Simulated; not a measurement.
System: linear Cu chain, OO set into the chain.

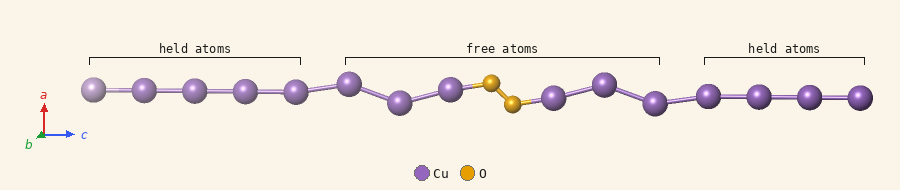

The structure (copper purple, oxygen orange). Some periodic images of atoms are drawn too.

The cell holds 15 atoms: 13 Cu and 2 O. Cell: a = 7.500 Å, b = 7.500 Å, c = 31.926 Å, α = 90.0°, β = 90.0°, γ = 90.0°. Regions: held atoms, 7 atoms (7 Cu); free atoms, 8 atoms (6 Cu and 2 O). Vacuum lies along a and b. The structure's axis is c.

```
Cu O
1.0
     7.50000    0.00000    0.00000
     0.00000    7.50000    0.00000
     0.00000    0.00000   31.92560
Cu O
13 2
Direct
  0.50000 0.50000 0.00000
  0.50000 0.50000 0.07064
  0.50000 0.50000 0.14128
  0.50000 0.50000 0.21193
  0.54961 0.50000 0.28622
  0.44153 0.50000 0.35696
  0.52374 0.50000 0.42776
  0.48028 0.50000 0.57186
  0.56130 0.50000 0.64276
  0.45375 0.50000 0.71360
  0.50000 0.50000 0.78807
  0.50000 0.50000 0.85872
  0.50000 0.50000 0.92936
  0.56393 0.50000 0.48492
  0.44039 0.50000 0.51469
```

Method: DFT PBEsol, plane waves, PAW; transmission of a junction in a chain. Settings: cutoff 420 eV, 1×1×4 k-mesh, Fermi-Dirac occupations, smearing width 0.05 eV, collinear spin, defect OO set into the chain, PAW set soft 2, starting moments on Cu and O, summing to 1.28 μB. The run is spin-polarised. The largest term of its error estimate for the conductance is 13 %.

**Question.** Give the transmission against energy at this level of theory.

Each channel passes at most one electron wave, so a value between whole numbers means that at least one channel is partly reflected. The transmission at the Fermi level comes to 0.174 (spin up) and 0.787 (spin down).

The transmission by energy, zero at the Fermi level:

| energy (eV) | spin up | spin down |
| --- | --- | --- |
| -2.0000 | 0.343 | 0.365 |
| -1.7550 | 0.767 | 0.565 |
| -1.7200 | 0.882 | 0.628 |
| -1.5100 | 0.291 | 0.412 |
| -1.2650 | 1.67 | 0.0223 |
| -1.1950 | 1.92 | 1.40 |
| -1.1600 | 1.84 | 1.64 |
| -0.9850 | 1.10 | 0.781 |
| -0.8450 | 1.89 | 1.21 |
| -0.7400 | 0.549 | 1.39 |
| -0.5300 | 1.78 | 0.641 |
| -0.4950 | 1.01 | 0.390 |
| -0.4600 | 1.88 | 1.17 |
| -0.2500 | 0.346 | 1.01 |
| -0.0050 | 0.177 | 0.797 |
| 0.2400 | 0.0827 | 0.353 |
| 0.4850 | 0.0478 | 0.155 |
| 0.7650 | 0.0305 | 0.0756 |
| 1.0100 | 0.0234 | 0.0485 |
| 1.2550 | 0.0200 | 0.0361 |
| 1.5000 | 0.0193 | 0.0309 |
| 1.7450 | 0.0212 | 0.0302 |

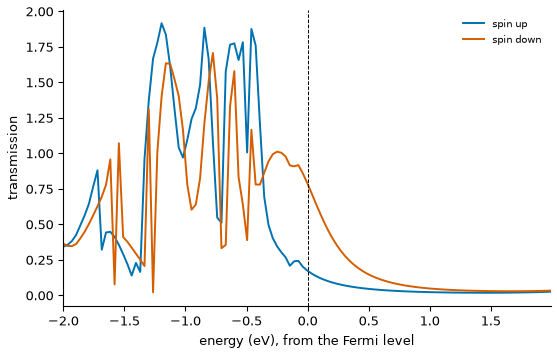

Transmission against energy.

Run time: 5.6 min on 4 threads of Arm Neoverse N1, shared host (SCF, transmission and DOS, PBEsol, spin-polarised, Cu13O2, 15 atoms, k-mesh 1×1×4, cutoff 420 eV).

[Logs are printed without paths, hosts, clocks, repeated set-up lines and the standing remarks that a program may print on its own settings, such as how far it seeks lower states.]

[Hosts, paths, dates, database ids (printed as entryN), source tags and the programs' standing remarks are cut or masked in the printed files.]
